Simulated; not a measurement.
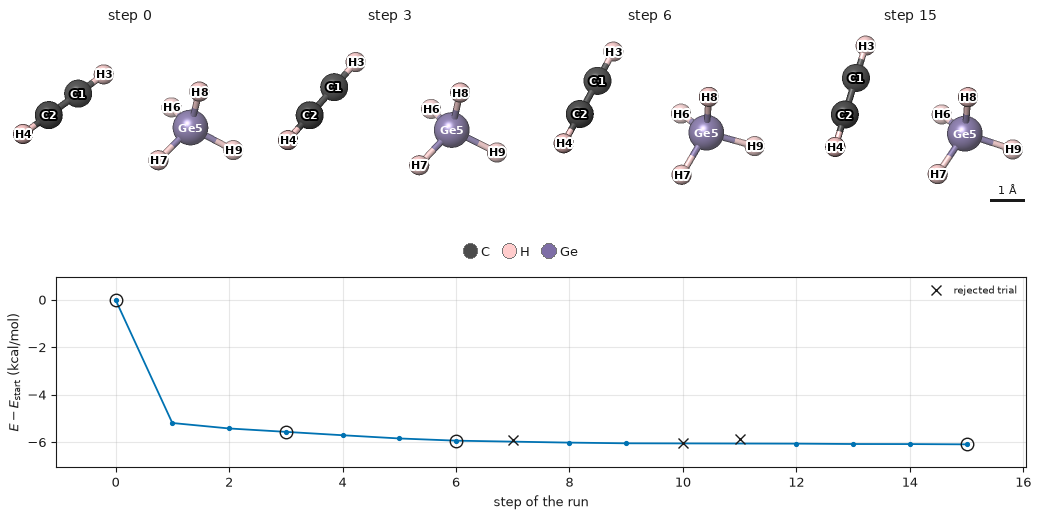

Frames of a relaxation of C₂H₆Ge (coarse preliminary run), marked on the history of the run. A ball-and-stick model, seen at a tilt.

The calculation used RKS PBE-D4/def2-SVP. Set-up: force threshold 0.03 eV/Å; at most 250 steps.

**What happens along the run?**

The atom that moves furthest after the best rigid fit is H4 (1.06 Å). By element the largest moves are H 1.06 Å, C 0.50 Å, Ge 0.27 Å. Among the contacts that change: Ge5–H6 1.485 → 1.547 Å, Ge5–H8 1.486 → 1.547 Å, C1–H3 1.051 → 1.082 Å, C1–C2 1.194 → 1.220 Å. After 12 accepted moves (15 points after the start) the energy has fallen by 6.09 kcal/mol. The largest force component goes from 1.1 to 0.02 eV/Å. The line search rejected the trial steps at points 7, 10, 11 of the run, counted from 0. The forces were under the threshold at step 4 (counted from 0), but the run went on from there. From step 0 to 3: H3 moves most (0.44 Å), energy −5.56 kcal/mol. From step 3 to 6: H4 moves most (0.49 Å), energy −0.37 kcal/mol. From step 6 to 15: H4 moves most (0.37 Å), energy −0.16 kcal/mol.

```json
{"step": "0", "E − E(0), kcal/mol": "0.00", "largest force component, eV/Å": "1.1358", "note": ""}
{"step": "1", "E − E(0), kcal/mol": "-5.19", "largest force component, eV/Å": "0.3943", "note": ""}
{"step": "2", "E − E(0), kcal/mol": "-5.42", "largest force component, eV/Å": "0.4608", "note": ""}
{"step": "3", "E − E(0), kcal/mol": "-5.56", "largest force component, eV/Å": "0.1142", "note": ""}
{"step": "4", "E − E(0), kcal/mol": "-5.70", "largest force component, eV/Å": "0.0147", "note": ""}
{"step": "5", "E − E(0), kcal/mol": "-5.84", "largest force component, eV/Å": "0.2595", "note": ""}
{"step": "6", "E − E(0), kcal/mol": "-5.93", "largest force component, eV/Å": "0.3239", "note": ""}
{"step": "7", "E − E(0), kcal/mol": "-5.89", "largest force component, eV/Å": "0.5541", "note": "rejected"}
{"step": "8", "E − E(0), kcal/mol": "-6.02", "largest force component, eV/Å": "0.0419", "note": ""}
{"step": "9", "E − E(0), kcal/mol": "-6.04", "largest force component, eV/Å": "0.0749", "note": ""}
{"step": "10", "E − E(0), kcal/mol": "-6.04", "largest force component, eV/Å": "0.2006", "note": "rejected"}
{"step": "11", "E − E(0), kcal/mol": "-5.86", "largest force component, eV/Å": "0.4511", "note": "rejected"}
{"step": "12", "E − E(0), kcal/mol": "-6.06", "largest force component, eV/Å": "0.0177", "note": ""}
{"step": "13", "E − E(0), kcal/mol": "-6.07", "largest force component, eV/Å": "0.0435", "note": ""}
{"step": "14", "E − E(0), kcal/mol": "-6.08", "largest force component, eV/Å": "0.1404", "note": ""}
{"step": "15", "E − E(0), kcal/mol": "-6.09", "largest force component, eV/Å": "0.0197", "note": ""}
```

Limits of the set-up: the start holds two separate molecules, 2.8 Å apart at their closest, whose relative position is a soft coordinate.

The run behind this (9 atoms in its input) needed 10 s of wall time on 4 threads of Arm Neoverse V2. Launch command: `dft run in.yaml --threads 4 --pin off --events-out ev --progress --plain --max-ram 9574MiB`. The host was shared with other jobs. The program was a development build.
